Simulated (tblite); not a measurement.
# C4H3N3OSi (SMILES CO[Si](C#N)(C#N)C#N) at GFN1-xTB

What is the vertical ionisation energy of C4H3N3OSi at GFN1-xTB? 

Program for the calculation: tblite 0.8.0.

8 further runs of the same task are left out: 8 set aside as unsound or not needed.

## 1. Starting point

C4H3N3OSi: 12 atoms, total charge 0, spin state singlet. SMILES: `CO[Si](C#N)(C#N)C#N`. The shape is that of a PBE0-D4/def2-TZVP optimisation. This is one conformer, not always the lowest.

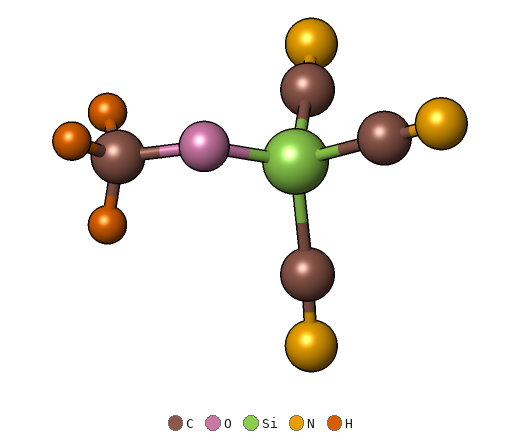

The structure, seen from a chosen angle (carbon brown, oxygen pink, silicon green, nitrogen amber, hydrogen orange).

## 2. Energy and forces at GFN1-xTB

The input, calc.py:

```python
# GFN1-xTB energy and gradient
import json
import numpy as np
from tblite.interface import Calculator
from tblite.interface import symbols_to_numbers

geometry = """
C      1.144800    -1.486200    -0.696700
O      1.085900    -0.183700    -0.124100
Si    -0.220600     0.636500     0.293600
C     -1.339800     0.932400    -1.130600
N     -2.015300     1.075500    -2.051800
C      0.308600     2.246000     0.973400
N      0.624600     3.264900     1.404600
C     -1.218200    -0.243200     1.558200
N     -1.817000    -0.843200     2.337100
H      0.699700    -2.222700    -0.023700
H      0.628200    -1.506900    -1.659000
H      2.196000    -1.724600    -0.846900
"""
lines = [l.split() for l in geometry.strip().splitlines()]
symbols = [l[0] for l in lines]
numbers = np.array(symbols_to_numbers(symbols))
positions = np.array([l[1:4] for l in lines], float) / 0.5291772

tb = Calculator("GFN1-xTB", numbers, positions, charge=0, uhf=0)
res = tb.singlepoint()

print(f"Energy: {res.get('energy'):.8f} Eh")
eps = np.atleast_2d(res.get("orbital-energies")) * 27.211386
occ = np.atleast_2d(res.get("orbital-occupations"))
filled = occ.sum(axis=0) if eps.shape[0] == 1 else occ[0]
homo = np.nonzero(filled > 0.5)[0].max()
print("  MO   occupation   energy/eV")
for i in range(max(0, homo - 4), min(eps.shape[1], homo + 5)):
    print(f"{i + 1:4d} {filled[i]:10.4f} {eps[0, i]:12.4f}")
mu = res.get("dipole") * 2.541746
print(f"dipole: {np.linalg.norm(mu):.4f} D, components " + " ".join(f"{c:.4f}" for c in mu))
q = res.get("charges")
g = res.get("gradient")
print("atom     charge      dE/dx        dE/dy        dE/dz   (Eh/bohr)")
for i, s in enumerate(symbols):
    print(f"{s:<2}{i + 1:<3} {q[i]:9.4f} {g[i, 0]:12.7f} {g[i, 1]:12.7f} {g[i, 2]:12.7f}")
print(f"gradient norm {np.linalg.norm(g):.6f} Eh/bohr")
out = {k: np.asarray(res.get(k)).tolist() for k in ("energy", "gradient", "charges", "dipole", "orbital-energies", "orbital-occupations")}
out.update(symbols=symbols, positions=(positions * 0.529177210903).tolist())
json.dump(out, open("results.json", "w"))
```

Started as:

```bash
$ python calc.py
```

Log:

```text
------------------------------------------------------------
  cycle        total energy    energy error   density error
------------------------------------------------------------
      1     -25.67587431844  -2.6084507E+01   6.9376619E-01
      2     -25.91766482330  -2.4179050E-01   5.3703741E-01
      3     -26.13159842002  -2.1393360E-01   2.7166436E-01
      4     -26.14943503788  -1.7836618E-02   6.0149502E-02
      5     -26.15631505049  -6.8800126E-03   1.2020345E-02
      6     -26.15697634577  -6.6129528E-04   4.1776440E-03
      7     -26.15698192489  -5.5791218E-06   1.4158180E-03
      8     -26.15698756158  -5.6366877E-06   2.9985624E-04
      9     -26.15698770247  -1.4089567E-07   5.9178760E-05
     10     -26.15698770381  -1.3370141E-09   2.7928579E-05
     11     -26.15698770648  -2.6682372E-09   1.2536870E-05
------------------------------------------------------------

 total:                                   0.008 sec
Energy: -26.15698771 Eh
  MO   occupation   energy/eV
  18     2.0000     -13.8196
  19     2.0000     -13.8086
  20     2.0000     -13.6511
  21     2.0000     -12.8602
  22     2.0000     -12.8449
  23     0.0000      -8.3536
  24     0.0000      -8.2002
  25     0.0000      -8.1452
  26     0.0000      -7.0397
dipole: 4.3290 D, components 2.2627 -3.3427 -1.5641
atom     charge      dE/dx        dE/dy        dE/dz   (Eh/bohr)
C 1      0.1778   -0.0124824    0.0050514    0.0027265
O 2     -0.3922    0.0096646    0.0069569    0.0026144
Si3      0.3913   -0.0000673   -0.0108195   -0.0047110
C 4      0.1417   -0.0024811    0.0007162   -0.0006394
N 5     -0.2470    0.0086407   -0.0021141    0.0105392
C 6      0.1561   -0.0020747    0.0037431    0.0017306
N 7     -0.2393   -0.0034738   -0.0138773   -0.0059106
C 8      0.1418   -0.0024616   -0.0001305    0.0012301
N 9     -0.2470    0.0078208    0.0066521   -0.0094330
H 10     0.0380    0.0002526    0.0001621    0.0005066
H 11     0.0380    0.0002287    0.0004938   -0.0002043
H 12     0.0408   -0.0035665    0.0031657    0.0015509
gradient norm 0.034098 Eh/bohr
```

It took 0.16 s on 1 thread of Arm Neoverse V1, shared host.

## 3. The doublet cation, same level

The input, calc.py:

```python
import json
import numpy as np
from ase.io.zmatrix import parse_zmatrix
from tblite.ase import TBLite
from ase.units import Hartree
from ase.units import Debye

atoms = parse_zmatrix("""
C
O 1 1.424025
Si 2 1.598169 1 127.46827
C 3 1.83535 2 112.23716 1 -59.79987
N 4 1.151255 2 146.06054 1 -43.48828
C 3 1.82556 2 108.22916 1 -179.9797
N 6 1.150629 2 147.77733 1 -179.93207
C 3 1.83529 2 112.23823 1 59.84057
N 8 1.151194 2 146.0747 1 43.51613
H 1 1.092463 2 110.61405 3 -60.81362
H 1 1.092394 10 109.70786 2 -122.2899
H 1 1.088309 11 109.33276 10 119.87697
""")
start = atoms.get_positions()

atoms.calc = TBLite(method="GFN1-xTB", charge=1, multiplicity=2)
print(f"Energy: {atoms.get_potential_energy() / Hartree:.6f} Eh")
print(f"Dipole: {np.linalg.norm(atoms.get_dipole_moment()) / Debye:.4f} D")
print("Charges:", np.round(atoms.get_charges(), 4))
print("Forces (eV/angstrom):")
for a, F in zip(atoms, atoms.get_forces()):
    print(f"{a.symbol:<2} {F[0]:11.6f} {F[1]:11.6f} {F[2]:11.6f}")
json.dump(dict(energy=atoms.get_potential_energy(), forces=atoms.get_forces().tolist(), dipole=atoms.get_dipole_moment().tolist(), charges=atoms.get_charges().tolist(),
               symbols=atoms.get_chemical_symbols(), start=start.tolist(), final=atoms.positions.tolist()), open("results.json", "w"))
```

Started as:

```bash
$ python calc.py
```

Log:

```text
------------------------------------------------------------
  cycle        total energy    energy error   density error
------------------------------------------------------------
      1     -25.15730111534  -2.5565934E+01   6.6407760E-01
      2     -25.26832099995  -1.1101988E-01   5.2667192E-01
      3     -25.49500259351  -2.2668159E-01   2.8210448E-01
      4     -25.53905845724  -4.4055864E-02   1.1456958E-01
      5     -25.58250462404  -4.3446167E-02   3.8524393E-02
      6     -25.58285447684  -3.4985279E-04   2.9297013E-02
      7     -25.57667525436   6.1792225E-03   3.8971789E-02
      8     -25.58789938205  -1.1224128E-02   1.1926185E-02
      9     -25.58216732383   5.7320582E-03   2.7981208E-02
     10     -25.58852168633  -6.3543625E-03   5.3115162E-03
     11     -25.58852427763  -2.5913028E-06   5.3800631E-03
     12     -25.58874413857  -2.1986094E-04   9.9804801E-04
     13     -25.58874236556   1.7730187E-06   1.0855985E-03
     14     -25.58875105278  -8.6872228E-06   2.9001410E-04
     15     -25.58875176012  -7.0734583E-07   3.4971943E-05
     16     -25.58875176351  -3.3860381E-09   2.5576072E-05
     17     -25.58875176679  -3.2838692E-09   1.6095168E-05
------------------------------------------------------------

 total:                                   0.011 sec
Energy: -25.588752 Eh
Dipole: 10.1763 D
Charges: [ 0.1827 -0.3499  0.5274  0.1996 -0.0745  0.2168 -0.0632  0.1996 -0.0745
  0.0699  0.0699  0.0961]
Forces (eV/angstrom):
C    -0.576581   -0.703427    0.001646
O    -0.080319    1.220047   -0.000122
Si    0.172984   -0.764476   -0.001022
C    -0.104891    0.391376   -0.720909
N     0.009872    0.044133   -0.000582
C     0.760511   -0.288522   -0.000249
N     0.092313   -0.032260   -0.000038
C    -0.103073    0.387865    0.716173
N     0.008367    0.048240    0.006685
H    -0.003117   -0.042644    0.014591
H    -0.003994   -0.042207   -0.016122
H    -0.172073   -0.218124   -0.000049
```

Run time: 0.64 s. Hardware: 1 thread of Arm Neoverse V1, shared host.

## 4. Results

At GFN1-xTB:

```
                                          quantity         value
                   singlet C4H3N3OSi: total energy  -26.15699 Eh
                  singlet C4H3N3OSi: dipole moment        4.33 D
                    singlet C4H3N3OSi: HOMO energy     -12.84 eV
                    singlet C4H3N3OSi: LUMO energy      -8.35 eV
                  singlet C4H3N3OSi: HOMO–LUMO gap       4.49 eV
       singlet C4H3N3OSi: largest force on an atom    0.796 eV/Å
                      doublet cation: total energy  -25.58875 Eh
          doublet cation: largest force on an atom    1.223 eV/Å
vertical ionisation energy (to the doublet cation)     15.462 eV
```

What this shows: The vertical ionisation energy comes to 15.46 eV (357 kcal/mol). The largest force (singlet C4H3N3OSi) is 0.80 eV/Å: the shape isn't a stationary point for this species at this level. xTB total energies overstate such differences by several eV unless an empirical shift is taken off; none is applied here. Mulliken charges (singlet C4H3N3OSi) run from -0.39 on O2 to +0.39 on Si3. Mulliken charges (doublet cation) run from -0.35 on O2 to +0.53 on Si3.
